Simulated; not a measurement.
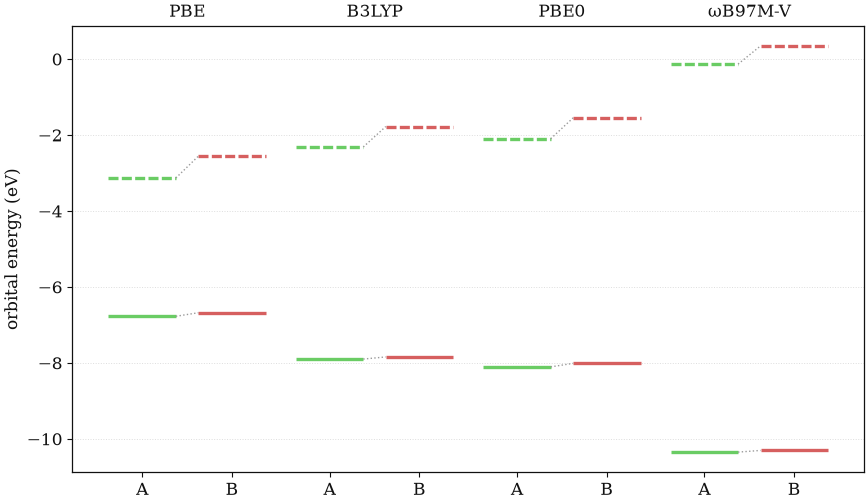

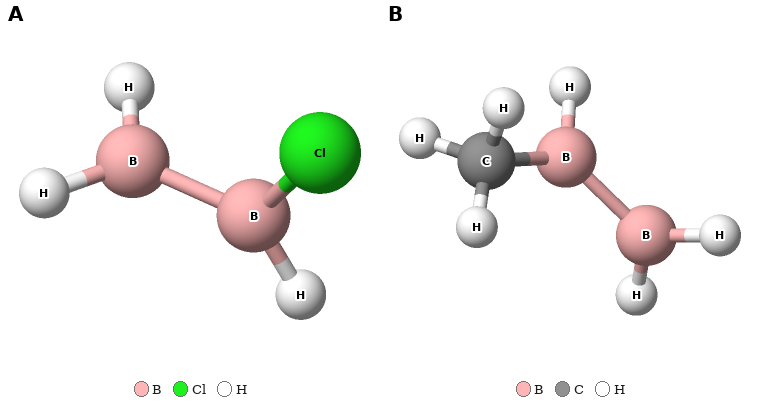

One change: A, B₂H₃Cl (SMILES BBCl), becomes B, CH₆B₂ (SMILES BBC). Cl on B is replaced by CH₃. HOMO (solid) and LUMO (dashed) computed in def2-TZVPP at PBE0-D4/def2-TZVP geometries, both minima by their frequencies, gas phase. Empty levels above zero depend strongly on the basis.

> What does the change do to HOMO and LUMO?

PBE: the HOMO rises by 0.09 eV, the LUMO rises by 0.58 eV, and the separation goes from 3.64 to 4.12 eV. B3LYP: the HOMO rises by 0.06 eV, the LUMO rises by 0.54 eV, and the separation goes from 5.58 to 6.07 eV. PBE0: the HOMO rises by 0.09 eV, the LUMO rises by 0.55 eV, and the separation goes from 6.01 to 6.47 eV. ωB97M-V: the HOMO rises by 0.04 eV, the LUMO rises by 0.48 eV, and the separation goes from 10.22 to 10.65 eV.

> Do the functionals agree on the effect?

They agree on the direction for both levels; the HOMO shift lies between 0.04 and 0.09 eV and the LUMO shift between 0.48 and 0.58 eV, while the separations themselves differ by up to 6.6 eV between functionals.
